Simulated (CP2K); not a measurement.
**PM3 run of CH4AlO2 (SMILES C[O][Al][OH])**

Aim: the vertical doublet–quartet gap of CH4AlO2 at PM3, from 2 runs. 

The results are computed with CP2K 2026.2.

6 further runs of the same task are left out: 5 that didn't finish, 1 set aside as unsound or not needed.

## (1) The structure to begin with

CH4AlO2 has 8 atoms, charge 0, and is taken as a doublet. As SMILES, `C[O][Al][OH]`. The shape is that of a PBE0-D4/def2-TZVP optimisation. This is one conformer, not always the lowest.

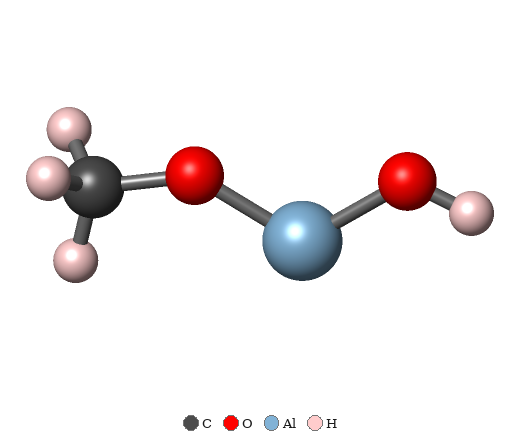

Viewed from a chosen angle; carbon dark grey, oxygen red, aluminium light blue, hydrogen pink.

## (2) A single-point energy at PM3

Input file run.inp:

```
&GLOBAL
   PROJECT run
   RUN_TYPE ENERGY
   PRINT_LEVEL MEDIUM
&END

&FORCE_EVAL
   METHOD QS
   &DFT
      MULTIPLICITY 2
      UKS T
      &QS
         METHOD PM3
         EPS_DEFAULT 1.0E-10
         &SE
            &COULOMB
               CUTOFF [angstrom] 50
               RC_RANGE [angstrom] 0
            &END
            &EXCHANGE
               CUTOFF [angstrom] 50
               RC_RANGE [angstrom] 0
            &END
         &END
      &END
      &POISSON
         PERIODIC NONE
         POISSON_SOLVER ANALYTIC
      &END
      &SCF
         SCF_GUESS ATOMIC
         EPS_SCF 1.0E-06
         MAX_SCF 150
         &DIAGONALIZATION
            ALGORITHM STANDARD
         &END
         &MIXING
            METHOD DIRECT_P_MIXING
            ALPHA 0.4
         &END
      &END
      &PRINT
         &MOMENTS
            PERIODIC F
            REFERENCE COM
            MAX_MOMENT 1
         &END
         &MO ON
            ENERGIES T
            OCCUPATION_NUMBERS T
            NDIGITS 6
            &EACH
               QS_SCF 0
            &END
            ADD_LAST NUMERIC
         &END
         &HIRSHFELD OFF
         &END
      &END
   &END
   &SUBSYS
      &CELL
         ABC 17.7 21.1 19.2
         PERIODIC NONE
      &END
      &COORD
         C      8.930850    12.487700     8.983950
         O      8.602350    11.404300     9.798150
         Al     8.575550     9.722200     9.746850
         O      8.036250     8.929900    11.151750
         H      9.299350    12.180100     7.997950
         H      8.052750    13.124200     8.833050
         H      9.708150    13.093300     9.461350
         H      7.991850     7.975800    11.202050
      &END
   &END
&END
```

The run is started by

```
$ OMP_NUM_THREADS=1 cp2k.psmp -i run.inp -o run.out
```

Output:

```text
CP2K| version string:                                       CP2K version 2026.2
[...]
 GLOBAL| Method name                                                        CP2K
[...]
 GLOBAL| Run type                                                         ENERGY
[...]
                             - Atoms:                                          8
[...]
                             - Spherical basis functions:                     20
[...]
 Number of electrons:                                                         12
[...]
     1 P_Mix/Diag. 0.40E+00    0.0     0.40420780       -24.8514403394 -2.49E+01
[...]
    20 DIIS/Diag.  0.23E-06    0.0     0.00000082       -30.1302925528 -2.28E-11
  *** SCF run converged in    20 steps ***
  Core-core repulsion energy [eV]:                           1198.06022852242268
  Core Hamiltonian energy [eV]:                             -1331.82071054555718
  Two-electron integral energy [eV]:                        -1372.25294868286983
  Electronic energy [eV]:                                   -2017.94718488699232
  Total energy [eV]:                                         -819.88695636456941
  Atomic reference energy [eV]:                               814.13275103904232
  Heat of formation [kcal/mol]:                              -132.69513765729567
[...]
 SE_DIPOLE| Moment [Debye]         -0.70415835       1.19387142       2.00112336
 SE_DIPOLE| Derivative [a.u.]       0.00000000       0.00000000       0.00000000
 ENERGY| Total FORCE_EVAL ( QS ) energy [hartree]            -30.130292552799599
[...]
```

Run time: 0.31 s. Hardware: 1 thread of Arm Neoverse V1, shared host; peak memory 0.13 GiB.

## (3) The quartet at the same level

Input file molecule.inp:

```
&GLOBAL
    PROJECT_NAME molecule
    RUN_TYPE ENERGY
    PRINT_LEVEL MEDIUM
&END GLOBAL

&FORCE_EVAL
    METHOD QUICKSTEP
    &DFT
        MULTIPLICITY 4
        SPIN_POLARIZED T
        ! Quickstep
        &QS
            METHOD PM3
            EPS_DEFAULT 1.0E-10
            &SE
                &COULOMB
                    CUTOFF [angstrom] 50
                    RC_RANGE [angstrom] 0
                &END COULOMB
                &EXCHANGE
                    CUTOFF [angstrom] 50
                    RC_RANGE [angstrom] 0
                &END EXCHANGE
            &END SE
        &END QS
        ! isolated system
        &POISSON
            PERIODIC NONE
            POISSON_SOLVER ANALYTIC
        &END POISSON
        ! SCF settings
        &SCF
            SCF_GUESS ATOMIC
            EPS_SCF 1.0E-06
            MAX_SCF 150
            &DIAGONALIZATION
                ALGORITHM STANDARD
            &END DIAGONALIZATION
            &MIXING
                METHOD DIRECT_P_MIXING
                ALPHA 0.4
            &END MIXING
        &END SCF
        &PRINT
            &MOMENTS
                PERIODIC F
                REFERENCE COM
                MAX_MOMENT 1
            &END MOMENTS
            &MO ON
                ENERGIES T
                OCCUPATION_NUMBERS T
                NDIGITS 6
                &EACH
                    QS_SCF 0
                &END EACH
                ADD_LAST NUMERIC
            &END MO
            &HIRSHFELD OFF
            &END HIRSHFELD
        &END PRINT
    &END DFT
    &SUBSYS
        &CELL
            ABC 17.7 21.1 19.2
            PERIODIC NONE
        &END CELL
        &COORD
            C      8.930850    12.487700     8.983950
            O      8.602350    11.404300     9.798150
            Al     8.575550     9.722200     9.746850
            O      8.036250     8.929900    11.151750
            H      9.299350    12.180100     7.997950
            H      8.052750    13.124200     8.833050
            H      9.708150    13.093300     9.461350
            H      7.991850     7.975800    11.202050
        &END COORD
    &END SUBSYS
&END FORCE_EVAL
```

The run is started by

```
$ OMP_NUM_THREADS=1 cp2k.psmp -i molecule.inp > molecule.out 2>&1
```

Output:

```text
CP2K| version string:                                       CP2K version 2026.2
[...]
 GLOBAL| Method name                                                        CP2K
[...]
 GLOBAL| Run type                                                         ENERGY
[...]
                             - Atoms:                                          8
[...]
                             - Spherical basis functions:                     20
[...]
 Number of electrons:                                                         13
[...]
     1 P_Mix/Diag. 0.40E+00    0.0     0.52980560       -24.8514403394 -2.49E+01
[...]
    36 DIIS/Diag.  0.27E-06    0.0     0.00000054       -30.0296815077 -2.04E-12
  *** SCF run converged in    36 steps ***
  Core-core repulsion energy [eV]:                           1198.06022852242268
  Core Hamiltonian energy [eV]:                             -1307.68195500218803
  Two-electron integral energy [eV]:                        -1415.05492823469331
  Electronic energy [eV]:                                   -2015.20941911953491
  Total energy [eV]:                                         -817.14919059711190
  Atomic reference energy [eV]:                               814.13275103904232
  Heat of formation [kcal/mol]:                               -69.56075422218159
[...]
 SE_DIPOLE| Moment [Debye]         -0.78535460      -4.01837947       1.86239200
 SE_DIPOLE| Derivative [a.u.]       0.00000000       0.00000000       0.00000000
 ENERGY| Total FORCE_EVAL ( QS ) energy [hartree]            -30.029681507735170
[...]
```

Wall time 0.36 s (1 thread of Arm Neoverse V1, shared host); peak memory 0.13 GiB.

## (4) Outcome

Level: PM3.

| quantity | value |
| --- | --- |
| doublet: total energy | -30.13029 Eh |
| doublet: dipole moment | 2.43 D |
| doublet: HOMO energy (highest over α and β) | -8.77 eV |
| doublet: heat of formation | -132.7 kcal/mol |
| quartet: total energy | -30.02968 Eh |
| quartet: dipole moment | 4.50 D |
| quartet: HOMO energy (highest over α and β) | -7.58 eV |
| quartet: heat of formation | -69.6 kcal/mol |
| vertical energy of the quartet above the doublet | 2.738 eV |

What this shows: At this shape the quartet lies 2.74 eV (63 kcal/mol) above the doublet.
